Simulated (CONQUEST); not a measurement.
# Geometry relaxation of SO$_{2}$F$_{2}$

The run: geometry relaxation of SO$_{2}$F$_{2}$ (5 atoms in the cell). Method and program: Kohn-Sham DFT of a periodic cell, PBEint, PseudoDojo NC PBEsol, no spin polarisation (CONQUEST 1.3).

The run did not end well. It belongs to a series of runs on one base structure; here: atoms moved at random by about 0.05 A.

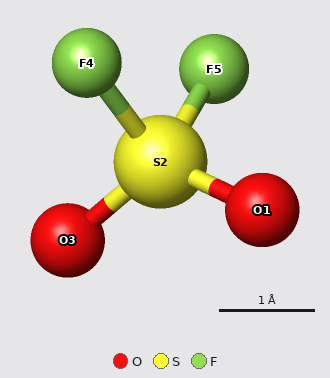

Figure 1. The starting structure (ball-and-stick view of the molecule without its box, seen at a tilt; atoms are numbered from 1 in the order of the input). An atom can appear more than once, as a periodic image. Bond lengths as drawn: F–S 1.50 to 1.57 Å and O–S 1.40 to 1.45 Å.

## Input file
```
IO.Title SO2F2
IO.Coordinates coords.dat
IO.FractionalAtomicCoords T
IO.Iprint 2
IO.Iprint_init 1
General.NumberOfSpecies 3
General.PseudopotentialType hamann
General.FunctionalType -60062
General.DifferentFunctional T
AtomMove.TypeOfRun sqnm
AtomMove.CalcStress F
Grid.GridCutoff 60
DM.SolutionMethod diagon
Diag.MPMesh T
Diag.GammaCentred T
Diag.MPMeshX 1
Diag.MPMeshY 1
Diag.MPMeshZ 1
Diag.kT 0.00036749
minE.SCTolerance 1e-7
SC.MaxIters 100
IO.AtomChargeOutput T
AtomMove.NumSteps 30
AtomMove.WriteExtXYZ T
AtomMove.OutputFreq 1
AtomMove.WriteXSF F
IO.Iprint_SC 1
IO.Iprint_DM 1
AtomMove.MaxForceTol 1e-3
IO.DumpChargeDensity T
IO.DumpESPot T
%block ChemicalSpeciesLabel
1 16.000 O
2 32.070 S
3 19.000 F
%endblock
```

Hardware: 1 thread of Intel Xeon @ 2.50GHz (Skylake/Cascade Lake), 16 GiB of memory available, shared host.

Launched with:
```bash
OMP_NUM_THREADS=1 Conquest
```

## What the program printed
```
Simulation cell dimensions:    22.6767 a0 x    22.6767 a0 x    22.6767 a0

      Atomic coordinates (a0)
         Atom         X         Y         Z  Species
            1   13.5795   10.5797   12.0675        1
            2   11.0054   10.7496   11.1413        2
            3   10.0547    9.1738    9.2319        1
            4    9.2621   10.3217   13.5024        3
            5   10.3418   13.4781   10.6930        3

         Monkhorst-Pack mesh:   1 x   1 x   1 gamma-centred
        This calculation includes non-local pseudopotentials,
         with a maximum core radius of      6.08349686

    Job title: SO2F2
    Job to be run: SQNM atomic relaxation

    Ground state search:
      Support functions represented with PAO basis
      1:1 PAO to SF mapping
      Non-spin-polarised electrons
      Solving for the K matrix using diagonalisation
      Using Fermi-Dirac smearing

    Integration grid size:     80 x   80 x   80

    Integration grid spacing:  0.283 a0 x 0.283 a0 x 0.283 a0

    Number of species:  3
    --------------------------------------------------------
    |   #  mass (au)  Charge (e)  SF Rad (a0)  NSF  Label  |
    --------------------------------------------------------
    |   1     16.000       6.000        5.386   13  O      |
    |   2     32.070       6.000        6.520   13  S      |
    |   3     19.000       7.000        4.819   13  F      |
    --------------------------------------------------------
          SCF tolerance:                 0.00000010
          SCF iterations:               100

    LibXC version:  6. 2. 2
    Using the GGA functional PBE for hybrid interfaces
    Using the GGA functional PBE for hybrid interfaces
    Minimum blocs/proc is     8000. Maximum blocs/proc is     8000
    set_atom_dens: In set_atomic_density, electrons :      32.000000000000

    Screened ion int: energy:     -75.326374951578 Ha

    sqnm: starting SQNM atomic relaxation
    sqnm: Tolerance:   0.0010 Ha/a0 Maximum steps:   30
          Harris-Foulkes Energy            :       -93.133910842950101 Ha
          Harris-Foulkes Energy            :       -93.024687999858429 Ha
          Harris-Foulkes Energy            :       -92.984856669184154 Ha
          Harris-Foulkes Energy            :       -92.983510438218730 Ha
          Harris-Foulkes Energy            :       -92.982833404032590 Ha
          Harris-Foulkes Energy            :       -92.982775028714798 Ha
          Harris-Foulkes Energy            :       -92.982768529391109 Ha
          Harris-Foulkes Energy            :       -92.982768169513193 Ha
          Harris-Foulkes Energy            :       -92.982768115514759 Ha
          Harris-Foulkes Energy            :       -92.982768112985568 Ha
          Harris-Foulkes Energy            :       -92.982768112891137 Ha
          Harris-Foulkes Energy            :       -92.982768112846543 Ha
          Harris-Foulkes Energy            :       -92.982768112769847 Ha
      PulayMixSC: Reached SCF tolerance of  0.92898E-07 after     13 iterations
      | Number of electrons      =        32.000036
      |* Harris-Foulkes energy   =       -92.982768112769847 Ha
      |* DFT total energy        =       -92.982768112735016 Ha

      force: Forces on atoms (Ha/a0)
      force:  Atom   X              Y              Z
      force:     1  -0.0253105807  -0.0014748553  -0.0059613474
      force:     2   0.0664412793  -0.0537942655   0.0423337479
      force:     3  -0.0121307794  -0.0183082720  -0.0325550298
      force:     4  -0.0089310304   0.0035296890   0.0130330578
      force:     5  -0.0132374741   0.0532589760  -0.0077675817

      force: Maximum force :        0.06644128(Ha/a0) on atom         2 in x direction
      force: Force Residual:        0.05413889 Ha/a0
      get_E_and_F: Change in energy during last step of electronic optimisation:  0.76696E-10

    GeomOpt - Iter:    0 MaxF:   0.06644128 Ha/a0 E:     -92.98276811 Ha dE:     0.00000000 Ha

      back_lm: Initial energy is       -92.982768 Ha
          Harris-Foulkes Energy            :       -92.992499092659571 Ha
          Harris-Foulkes Energy            :       -92.990401022179654 Ha
          Harris-Foulkes Energy            :       -92.988447002060397 Ha
          Harris-Foulkes Energy            :       -92.988346398015750 Ha
          Harris-Foulkes Energy            :       -92.988325247872964 Ha
          Harris-Foulkes Energy            :       -92.988323740869177 Ha
          Harris-Foulkes Energy            :       -92.988323653731584 Ha
          Harris-Foulkes Energy            :       -92.988323633169074 Ha
          Harris-Foulkes Energy            :       -92.988323632888267 Ha
          Harris-Foulkes Energy            :       -92.988323632742933 Ha
      PulayMixSC: Reached SCF tolerance of  0.98657E-07 after     10 iterations
      | Number of electrons      =        32.000016
      |* Harris-Foulkes energy   =       -92.988323632742933 Ha
      |* DFT total energy        =       -92.988323632731863 Ha
      get_E_and_F: Change in energy during last step of electronic optimisation:  0.14533E-09

      force: Forces on atoms (Ha/a0)
      force:  Atom   X              Y              Z
      force:     1   2.9990873000  -0.1661406874   1.0794735964
      force:     2  -0.1555952321   0.1261330818  -0.0607435038
      force:     3  -1.1398407847  -1.6843142094  -2.1274845989
      force:     4  -1.2051346855  -0.2472226561   1.5204002516
      force:     5  -0.5223501133   1.8993217238  -0.3131790013

      force: Maximum force :        2.99908730(Ha/a0) on atom         1 in x direction
      force: Force Residual:        2.31071336 Ha/a0
      back_lm: Exit after    1 iterations with energy       -92.988324 Ha

      Simulation cell dimensions:    22.6767 a0 x    22.6767 a0 x    22.6767 a0

      Atomic coordinates (a0)
         Atom         X         Y         Z  Species
            1   13.5541   10.5782   12.0616        1
            2   11.0718   10.6958   11.1836        2
            3   10.0426    9.1555    9.1994        1
            4    9.2531   10.3252   13.5154        3
            5   10.3285   13.5314   10.6852        3
    sqnm: search direction has magnitude          2.24117253

    GeomOpt - Iter:    1 MaxF:   2.99908730 Ha/a0 E:     -92.98832363 Ha dE:    -0.00555552 Ha

    Force Residual:              2.31071336 Ha/a0
    Maximum force:               2.99908730 Ha/a0
    Force tolerance:             0.00100000 Ha/a0
    Energy change:              -0.00555552 Ha
      single_step: initial energy is       -92.988324 Ha
          Harris-Foulkes Energy            :       -95.874883328798148 Ha
          Free Energy (E-TS)               :       -95.874947084480368 Ha
          Harris-Foulkes Energy            :      -100.892644407954037 Ha
          Harris-Foulkes Energy            :       -94.921616663514698 Ha
          Harris-Foulkes Energy            :       -93.570455355988898 Ha
          Harris-Foulkes Energy            :       -93.299250873388843 Ha
          Free Energy (E-TS)               :       -93.299299846100624 Ha
          Harris-Foulkes Energy            :       -92.902742814550550 Ha
          Harris-Foulkes Energy            :       -92.812563741069823 Ha
          Free Energy (E-TS)               :       -92.812564795215991 Ha
          Harris-Foulkes Energy            :       -92.630578299934811 Ha
          Free Energy (E-TS)               :       -92.630583177202411 Ha
          Harris-Foulkes Energy            :       -92.579441474177600 Ha
          Free Energy (E-TS)               :       -92.579590650443322 Ha
          Harris-Foulkes Energy            :       -92.520464703552193 Ha
          Harris-Foulkes Energy            :       -92.490898456457614 Ha
          Free Energy (E-TS)               :       -92.491128704757770 Ha
          Harris-Foulkes Energy            :       -95.814216975318502 Ha
          Harris-Foulkes Energy            :       -94.377355040628856 Ha
          Harris-Foulkes Energy            :       -93.045568227958839 Ha
          Free Energy (E-TS)               :       -93.046584425541283 Ha
          Harris-Foulkes Energy            :       -92.776776005163043 Ha
          Harris-Foulkes Energy            :       -92.628684966825745 Ha
          Harris-Foulkes Energy            :       -93.798052270196834 Ha
          Free Energy (E-TS)               :       -93.798416367327107 Ha
          Harris-Foulkes Energy            :       -92.724471917618388 Ha
          Harris-Foulkes Energy            :       -92.701945974494109 Ha
          Free Energy (E-TS)               :       -92.702372633300911 Ha
          Harris-Foulkes Energy            :       -92.711897367556531 Ha
          Free Energy (E-TS)               :       -92.711925209017920 Ha
          Harris-Foulkes Energy            :       -92.604006396525421 Ha
          Harris-Foulkes Energy            :       -95.724720077705172 Ha
          Free Energy (E-TS)               :       -95.725488406027168 Ha
          Harris-Foulkes Energy            :       -92.995739270314132 Ha
          Harris-Foulkes Energy            :       -93.079075151510011 Ha
          Harris-Foulkes Energy            :       -92.723173845847683 Ha
          Free Energy (E-TS)               :       -92.723188610633272 Ha
          Harris-Foulkes Energy            :       -92.745074791378229 Ha
          Free Energy (E-TS)               :       -92.745703871876628 Ha
          Harris-Foulkes Energy            :       -95.635717929181837 Ha
          Harris-Foulkes Energy            :       -92.448612858771938 Ha
          Free Energy (E-TS)               :       -92.448669340937144 Ha
          Harris-Foulkes Energy            :       -94.771866937266196 Ha
          Free Energy (E-TS)               :       -94.772647628790310 Ha
          Harris-Foulkes Energy            :       -92.798823151139402 Ha
          Free Energy (E-TS)               :       -92.799800389619392 Ha
          Harris-Foulkes Energy            :       -92.672396669183073 Ha
          Harris-Foulkes Energy            :       -92.541113096679169 Ha
          Harris-Foulkes Energy            :       -92.489806968874873 Ha
          Free Energy (E-TS)               :       -92.490235540935117 Ha
          Harris-Foulkes Energy            :       -92.930439242135492 Ha
          Harris-Foulkes Energy            :       -92.462464545787029 Ha
          Harris-Foulkes Energy            :       -92.566203577605492 Ha
          Free Energy (E-TS)               :       -92.566253870407621 Ha
          Harris-Foulkes Energy            :       -93.339159917103686 Ha
          Harris-Foulkes Energy            :       -94.949109249375581 Ha
          Free Energy (E-TS)               :       -94.950076015276608 Ha
          Harris-Foulkes Energy            :       -92.702895552956136 Ha
          Harris-Foulkes Energy            :       -92.760235106902599 Ha
          Harris-Foulkes Energy            :       -92.479573321039851 Ha
          Free Energy (E-TS)               :       -92.480271740548716 Ha
          Harris-Foulkes Energy            :       -92.466384040668387 Ha
          Free Energy (E-TS)               :       -92.467579890960451 Ha
          Harris-Foulkes Energy            :       -93.364608473001766 Ha
          Harris-Foulkes Energy            :       -92.469797248303479 Ha
          Harris-Foulkes Energy            :       -93.684822047428639 Ha
          Harris-Foulkes Energy            :       -92.578373249399164 Ha
          Harris-Foulkes Energy            :       -92.532087322916396 Ha
          Free Energy (E-TS)               :       -92.532447066670770 Ha
          Harris-Foulkes Energy            :       -92.849853052542102 Ha
          Free Energy (E-TS)               :       -92.849957854100538 Ha
          Harris-Foulkes Energy            :       -93.553685486247360 Ha
          Harris-Foulkes Energy            :       -97.355928805006599 Ha
          Harris-Foulkes Energy            :       -92.809245357510378 Ha
          Free Energy (E-TS)               :       -92.809249079265044 Ha
          Harris-Foulkes Energy            :       -93.205833118862600 Ha
          Harris-Foulkes Energy            :       -92.653361431197141 Ha
          Harris-Foulkes Energy            :       -92.689477361811853 Ha
          Harris-Foulkes Energy            :       -93.900096009143510 Ha
          Harris-Foulkes Energy            :       -96.735978715233585 Ha
          Harris-Foulkes Energy            :       -93.568991123785224 Ha
          Free Energy (E-TS)               :       -93.569811862510576 Ha
          Harris-Foulkes Energy            :       -93.256143149929983 Ha
          Free Energy (E-TS)               :       -93.256789888531202 Ha
          Harris-Foulkes Energy            :       -93.127421057289226 Ha
          Free Energy (E-TS)               :       -93.127518059019593 Ha
          Harris-Foulkes Energy            :       -95.989752005474145 Ha
          Harris-Foulkes Energy            :       -93.344218644990519 Ha
          Harris-Foulkes Energy            :       -92.437429701351633 Ha
          Free Energy (E-TS)               :       -92.437630146527624 Ha
          Harris-Foulkes Energy            :       -92.459249300406213 Ha
          Free Energy (E-TS)               :       -92.460334000599133 Ha
          Harris-Foulkes Energy            :       -92.458337598410154 Ha
          Free Energy (E-TS)               :       -92.459653674045711 Ha
          Harris-Foulkes Energy            :       -92.470152907723659 Ha
          Free Energy (E-TS)               :       -92.470211744271154 Ha
          Harris-Foulkes Energy            :       -95.545806593194413 Ha
          Harris-Foulkes Energy            :       -93.227043646594183 Ha
          Harris-Foulkes Energy            :       -92.979004086713090 Ha
          Harris-Foulkes Energy            :       -92.503646531554637 Ha
          Free Energy (E-TS)               :       -92.504620937557988 Ha
          Harris-Foulkes Energy            :       -93.078980049114293 Ha
          Harris-Foulkes Energy            :       -92.578278280996244 Ha
          Free Energy (E-TS)               :       -92.578467408147034 Ha
          Harris-Foulkes Energy            :       -95.330522294199966 Ha
          Free Energy (E-TS)               :       -95.330781974500184 Ha
          Harris-Foulkes Energy            :       -92.790449866529570 Ha
          Harris-Foulkes Energy            :       -92.963984624132394 Ha
          Harris-Foulkes Energy            :       -92.522566201167479 Ha
          Free Energy (E-TS)               :       -92.523417575981540 Ha
          Harris-Foulkes Energy            :       -93.011687473736060 Ha
          Harris-Foulkes Energy            :       -92.482521275692534 Ha
          Free Energy (E-TS)               :       -92.482753321402555 Ha
          Harris-Foulkes Energy            :       -92.440495109951570 Ha
          Free Energy (E-TS)               :       -92.440803796757550 Ha
          Harris-Foulkes Energy            :       -92.485618590057257 Ha
          Harris-Foulkes Energy            :       -93.084984828172921 Ha
          Harris-Foulkes Energy            :       -96.600890955599510 Ha
          Harris-Foulkes Energy            :       -93.353061074177006 Ha
          Harris-Foulkes Energy            :       -93.139866929018595 Ha
          Free Energy (E-TS)               :       -93.140094339908259 Ha
          Harris-Foulkes Energy            :       -92.780974655105553 Ha
          Free Energy (E-TS)               :       -92.781804661072712 Ha
          Harris-Foulkes Energy            :       -97.580116988411305 Ha
          Free Energy (E-TS)               :       -97.580119622623457 Ha
          Harris-Foulkes Energy            :       -93.777596561053585 Ha
          Harris-Foulkes Energy            :       -93.109861029572940 Ha
          Free Energy (E-TS)               :       -93.109908826675124 Ha
          Harris-Foulkes Energy            :       -95.652042674700468 Ha
          Harris-Foulkes Energy            :       -92.567246131027431 Ha
          Free Energy (E-TS)               :       -92.568180714681205 Ha
          Harris-Foulkes Energy            :       -92.827110328899451 Ha
          Free Energy (E-TS)               :       -92.827775329678474 Ha
          Harris-Foulkes Energy            :       -92.538439545936328 Ha
          Harris-Foulkes Energy            :       -92.451928260267536 Ha
          Free Energy (E-TS)               :       -92.452257848527850 Ha
          Harris-Foulkes Energy            :       -92.438673649201789 Ha
          Free Energy (E-TS)               :       -92.438934487306682 Ha
          Harris-Foulkes Energy            :       -92.489877847582363 Ha
          Harris-Foulkes Energy            :       -92.503848331908728 Ha
          Free Energy (E-TS)               :       -92.503859212148342 Ha
          Harris-Foulkes Energy            :       -92.476895182803830 Ha
          Harris-Foulkes Energy            :       -93.087662708673733 Ha
          Harris-Foulkes Energy            :       -96.342309502127407 Ha
          Harris-Foulkes Energy            :       -93.672101896037404 Ha
          Free Energy (E-TS)               :       -93.672607548349447 Ha
          Harris-Foulkes Energy            :       -93.248533304839512 Ha
  Error in process    1
  lateSC: too many iterations:        100       100

MPI_ABORT
```

## File coord_next.dat
```
     22.67671349549999960      0.00000000000000000      0.00000000000000000
      0.00000000000000000     22.67671349549999960      0.00000000000000000
      0.00000000000000000      0.00000000000000000     22.67671349549999960
       5
      0.74129653156309117      0.45981271191741974      0.58216352973908025     1  T  T  T
      0.45164213760999627      0.50130673902927758      0.47154688668477807     2  T  T  T
      0.39802475011952126      0.33766252898439025      0.32643005634815170     1  T  T  T
      0.35889910477278980      0.44284048964883915      0.65721707122861972     3  T  T  T
      0.43835953983697318      0.65662299573138649      0.46086412879251282     3  T  T  T
```

## Trajectory as extended XYZ (Å, eV, eV/Å), 2 frames, from step=0 to step=1
```
5
Lattice="12.0000 0.0000 0.0000 0.0000 12.0000 0.0000 0.0000 0.0000 12.0000" Properties=species:S:1:pos:R:3:forces:R:3 step=0 energy=-2530.19002
O     7.1859    5.5985    6.3859   -1.3015  -0.0758  -0.3065
S     5.8238    5.6884    5.8957    3.4165  -2.7662   2.1769
O     5.3207    4.8546    4.8853   -0.6238  -0.9414  -1.6740
F     4.9013    5.4620    7.1452   -0.4593   0.1815   0.6702
F     5.4726    7.1323    5.6585   -0.6807   2.7387  -0.3994
5
Lattice="12.0000 0.0000 0.0000 0.0000 12.0000 0.0000 0.0000 0.0000 12.0000" Properties=species:S:1:pos:R:3:forces:R:3 step=1 energy=-2530.34119
O     7.1725    5.5977    6.3827  154.2193  -8.5433  55.5088
S     5.8590    5.6600    5.9181   -8.0010   6.4860  -3.1236
O     5.3143    4.8449    4.8681  -58.6130 -86.6109 -109.3997
F     4.8965    5.4639    7.1521  -61.9705 -12.7127  78.1821
F     5.4656    7.1605    5.6544  -26.8603  97.6670 -16.1043
```

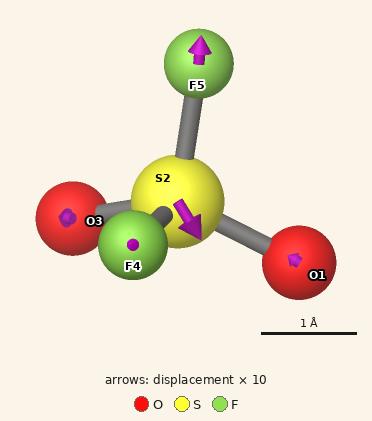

Figure 2. The starting structure with the displacements as pink arrows, magnified 10 times (ball-and-stick view of the molecule without its box, seen at a tilt). The two geometries are laid on each other by the best rigid fit. The relaxation stopped without meeting its thresholds, so the last structure isn't shown to be converged. S2 moves most after the best rigid fit: 0.048 Å. Largest moves by element: S 0.048 Å, F 0.032 Å, O 0.021 Å. Distances before and after: S2–F5 1.505 → 1.574 Å, O1–S2 1.450 → 1.395 Å, S2–O3 1.403 → 1.436 Å, S2–F4 1.570 → 1.577 Å. Among the angles that change: O3–S2–F5 111.9° → 108.9°, O1–S2–O3 122.9° → 125.1°, O1–S2–F4 105.9° → 108.0°. After 1 geometry step the energy has fallen by 14.6 kJ/mol. The largest force component goes from 3.4 to 150 eV/Å. (Atoms are counted from 1 in the order of the input.)

## Outcome

- outcome: not converged
- electrons treated: 32
- final volume: 1728.00 Å³
- wall time: 3.8 min
- peak memory: 0.34 GiB

The run did not converge. Its last values are not results. Further notes kept with the run: Error: lateSC: too many iterations:        100       100; read_and_write: Functional in input file differs to pseudopotential but proceeding: -60062 -116133. Points of doubt noted for this run: potential of other functional.
